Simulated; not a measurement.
# triplet BH5O: levels of theory compared

Aim: a comparison of 6 runs (U-r2SCAN/STO-3G, U-r2SCAN0/STO-3G, U-revPBE/STO-3G, UBLYP/STO-3G, UCAM-B3LYP/STO-3G, UCCSDT/STO-3G) of triplet BH5O. 

The calculation is run with an electronic-structure code.

53 further runs of the same task are left out: 53 set aside as unsound or not needed.

### Step 1. Starting point

The species is BH5O (7 atoms), meant as a triplet with charge 0. SMILES of the parent species: `[H]B([H])([H])<-O`. The coordinates come from a GFN2-xTB relaxation. That shape belongs to the parent species and isn't relaxed for this state.

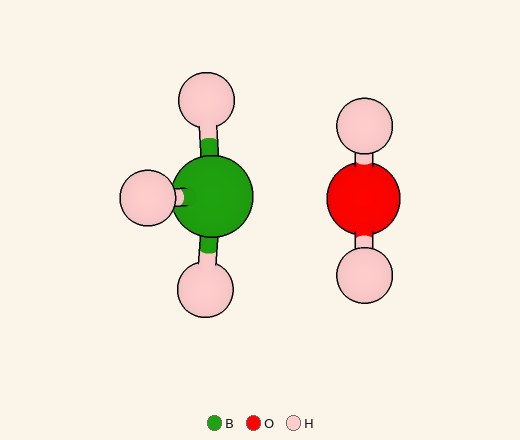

Viewed from a chosen angle; boron green, oxygen red, hydrogen pink.

### Step 2. A single-point energy at U-r2SCAN/STO-3G (run 1)

File molecule.yaml:

```yaml
crystal:
  periodic: [false, false, false]
  atoms:
    - {symbol: B, position_ang: [0.067800, -0.111690, -0.668890]}
    - {symbol: O, position_ang: [0.100820, -0.146640, 1.030730]}
    - {symbol: H, position_ang: [-0.836060, -0.142600, 1.252490]}
    - {symbol: H, position_ang: [0.486320, 0.708910, 1.244780]}
    - {symbol: H, position_ang: [1.210120, -0.068530, -0.970290]}
    - {symbol: H, position_ang: [-0.544260, 0.876330, -0.930190]}
    - {symbol: H, position_ang: [-0.484730, -1.115770, -0.958620]}
basis:
  gaussian:
    orbitals: STO-3G
magnetization:
  spin_polarized: true
  initial_magnetization: 2
hamiltonian:
  xc: {name: r2SCAN}
accuracy: high
```

Run with:

```console
$ dft run molecule.yaml --threads 1 --pin off --max-ram 2610MiB --events-out events.jsonl --progress --plain --runs-dir runs
```

The log of the run:

```text
Warning: RAYON_NUM_THREADS=1 ignored (pool sized by the plan → 1); use --threads N
Functional definition: r2SCAN
  name "r2SCAN"
  parameter k0 = 0.174
  parameter k1 = 0.065
  parameter a1 = 4.9479
  exchange = r2scan_x(k0 = k0, k1 = k1, a1 = a1)
  correlation = r2scan_c
251 factors; integrals over basis functions are off by at most 5.0e-8 eV
mean field evaluation 1: about -2751.1945 eV, gradient 1.8e1 eV
mean field evaluation 2: about -2743.5987 eV, gradient 3.1e1 eV
mean field evaluation 4: about -2753.6804 eV, gradient 1.1e1 eV
mean field evaluation 8: about -2755.5773 eV, gradient 1.1e0 eV
mean field evaluation 16: about -2755.5442 eV, gradient 1.2e-3 eV
mean field evaluation 32: about -2755.3918 eV, gradient 1.8e0 eV
mean field -2755.54421022 eV, -101.2643819508 hartree, gradient 3.9e-8 eV, S^2 2.004428; 4 other end points of the search recorded, 0 dependent functions left out
reference -2755.54421111 eV, -101.2643819832 hartree; 10, 8 occupied and 5, 7 virtual orbitals, 251 factors
Total energy: -2755.54421111 eV, -101.2643819832 hartree
```

It took 3.9 s on 1 thread of Arm Neoverse V2, shared host; peak memory 0.21 GiB.

### Step 3. The energy at U-r2SCAN0/STO-3G (run 2)

File in.yaml:

```yaml
crystal:
  periodic: [false, false, false]
  atoms:
    - {symbol: B, position_ang: [0.067800, -0.111690, -0.668890]}
    - {symbol: O, position_ang: [0.100820, -0.146640, 1.030730]}
    - {symbol: H, position_ang: [-0.836060, -0.142600, 1.252490]}
    - {symbol: H, position_ang: [0.486320, 0.708910, 1.244780]}
    - {symbol: H, position_ang: [1.210120, -0.068530, -0.970290]}
    - {symbol: H, position_ang: [-0.544260, 0.876330, -0.930190]}
    - {symbol: H, position_ang: [-0.484730, -1.115770, -0.958620]}
basis:
  gaussian: {orbitals: STO-3G}
magnetization: {spin_polarized: true, initial_magnetization: 2}
hamiltonian: {xc: {name: r2SCAN0}}
accuracy: high
```

Run with:

```console
$ dft run in.yaml --threads 1 --pin off --max-ram 2610MiB --events-out events.jsonl --progress --plain --runs-dir runs
```

The log of the run:

```text
Warning: RAYON_NUM_THREADS=1 ignored (pool sized by the plan → 1); use --threads N
Functional definition: r2SCAN0
  name "r2SCAN0"
  parameter a = 0.25
  parameter k0 = 0.174
  parameter k1 = 0.065
  parameter a1 = 4.9479
  exchange = (1 - a)*r2scan_x(k0 = k0, k1 = k1, a1 = a1) + a*exact_x
  correlation = r2scan_c
251 factors; integrals over basis functions are off by at most 5.0e-8 eV
mean field evaluation 1: about -2751.9279 eV, gradient 1.5e1 eV
mean field evaluation 2: about -2748.4663 eV, gradient 2.5e1 eV
mean field evaluation 4: about -2754.9099 eV, gradient 2.0e0 eV
mean field evaluation 8: about -2754.9794 eV, gradient 2.6e-1 eV
mean field evaluation 16: about -2754.9817 eV, gradient 1.1e-3 eV
mean field evaluation 32: about -2754.5527 eV, gradient 4.8e0 eV
mean field -2754.98169271 eV, -101.2437098136 hartree, gradient 3.1e-8 eV, S^2 2.006640; 4 other end points of the search recorded, 0 dependent functions left out
reference -2754.98169339 eV, -101.2437098385 hartree; 10, 8 occupied and 5, 7 virtual orbitals, 251 factors
Total energy: -2754.98169339 eV, -101.2437098385 hartree
```

Run time: 4.5 s. Hardware: 1 thread of Arm Neoverse V2, shared host; peak memory 0.21 GiB.

Runs 3 to 4 aren't shown in full; the table further down has their settings and results.

### Step 4. A single-point energy at UCAM-B3LYP/STO-3G (run 5)

File input.yaml:

```yaml
crystal:
  periodic: [false, false, false]
  atoms:
    - {symbol: B, position_ang: [0.067800, -0.111690, -0.668890]}
    - {symbol: O, position_ang: [0.100820, -0.146640, 1.030730]}
    - {symbol: H, position_ang: [-0.836060, -0.142600, 1.252490]}
    - {symbol: H, position_ang: [0.486320, 0.708910, 1.244780]}
    - {symbol: H, position_ang: [1.210120, -0.068530, -0.970290]}
    - {symbol: H, position_ang: [-0.544260, 0.876330, -0.930190]}
    - {symbol: H, position_ang: [-0.484730, -1.115770, -0.958620]}
basis:
  gaussian:
    orbitals: STO-3G
magnetization:
  spin_polarized: true
  initial_magnetization: 2
hamiltonian:
  xc: {name: CAM-B3LYP}
accuracy: high
```

Run with:

```console
$ dft run input.yaml --threads 1 --pin off --max-ram 2610MiB --events-out events.jsonl --progress --plain --runs-dir runs
```

The log of the run:

```text
Warning: RAYON_NUM_THREADS=1 ignored (pool sized by the plan → 1); use --threads N
Functional definition: CAM-B3LYP
  name "CAM-B3LYP"
  parameter alpha = 0.19
  parameter beta = 0.46
  parameter omega = 0.33/bohr
  parameter ac = 0.81
  exchange = (1 - alpha - beta)*b88_x + beta*b88_x_sr(omega) + alpha*exact_x + beta*exact_x_lr(omega)
  correlation = (1 - ac)*vwn5_c + ac*lyp_c
251 factors; integrals over basis functions are off by at most 5.0e-8 eV
156 factors; integrals over basis functions are off by at most 8.8e-10 eV
mean field evaluation 1: about -2752.3527 eV, gradient 1.4e1 eV
mean field evaluation 2: about -2752.2095 eV, gradient 1.9e1 eV
mean field evaluation 4: about -2754.8403 eV, gradient 1.1e0 eV
mean field evaluation 8: about -2754.8686 eV, gradient 2.2e-1 eV
mean field evaluation 16: about -2754.8738 eV, gradient 1.0e-3 eV
mean field evaluation 32: about -2754.4593 eV, gradient 4.4e0 eV
mean field -2754.87381064 eV, -101.2397452206 hartree, gradient 5.9e-8 eV, S^2 2.004540; 4 other end points of the search recorded, 0 dependent functions left out
reference -2754.87382325 eV, -101.2397456838 hartree; 10, 8 occupied and 5, 7 virtual orbitals, 251 factors
Total energy: -2754.87382325 eV, -101.2397456838 hartree
```

It took 2.3 s on 1 thread of Arm Neoverse V2, shared host; peak memory 0.13 GiB.

### Step 5. A single-point energy at UCCSDT/STO-3G (run 6)

Edit molecule.yaml of step 2 so:

```diff
@@ -11,9 +11,6 @@
 basis:
-  gaussian:
-    orbitals: STO-3G
-magnetization:
-  spin_polarized: true
-  initial_magnetization: 2
-hamiltonian:
-  xc: {name: r2SCAN}
+  gaussian: {orbitals: STO-3G}
+correlation: {method: ccsdt, frozen_orbitals: {B: 1, H: 0, O: 1}}
+scf: {omitted_lower_state_checks: [cluster_reference, increment]}
 accuracy: high
+magnetization: {spin_polarized: true, initial_magnetization: 2}
```

Run with:

```console
$ dft run molecule.yaml --threads 1 --pin off --max-ram 2610MiB --events-out events.jsonl --progress --plain --runs-dir runs
```

The log of the run:

```text
Warning: RAYON_NUM_THREADS=1 ignored (pool sized by the plan → 1); use --threads N
[... 13 lines left out ...]
2 core orbitals not correlated: weight in the atoms' cores, before any rotation towards them, 1.000 or more for the frozen orbitals, at most 0.000 for the correlated occupied ones
[... 54 lines left out ...]
Total energy: -2742.56006423 eV, -100.7872233865 hartree
Checks for a lower state left out: cluster_reference, increment
```

Wall time 0.9 s (1 thread of Arm Neoverse V2, shared host).

### Step 6. Overview of the runs

```tsv
run	level	frozen core orbitals	energy (Eh)	⟨S²⟩	wall time
1	U-r2SCAN/STO-3G	–	-101.264382	2.004	3.9 s
2	U-r2SCAN0/STO-3G	–	-101.243710	2.007	4.5 s
3	U-revPBE/STO-3G	–	-101.299010	2.002	1.8 s
4	UBLYP/STO-3G	–	-101.269104	2.002	1.9 s
5	UCAM-B3LYP/STO-3G	–	-101.239746	2.005	2.3 s
6	UCCSDT/STO-3G	2	-100.787223	2.011	0.9 s
```

### Step 7. Summary of results

```
                                          quantity          value
                               run 6: total energy  -100.78722 Eh
run 6: correlation energy (2 core orbitals frozen)     -120.5 mEh
          run 6: ⟨S²⟩ of the reference determinant          2.011
                              run 6: T1 diagnostic          0.060
```

What this shows: Totals of different functionals can't be ranked against each other. In runs 1, 2, 3, 4, 5, 6 the basis is minimal, so the values are rough. All runs together took 15 s, the longest 4.5 s.
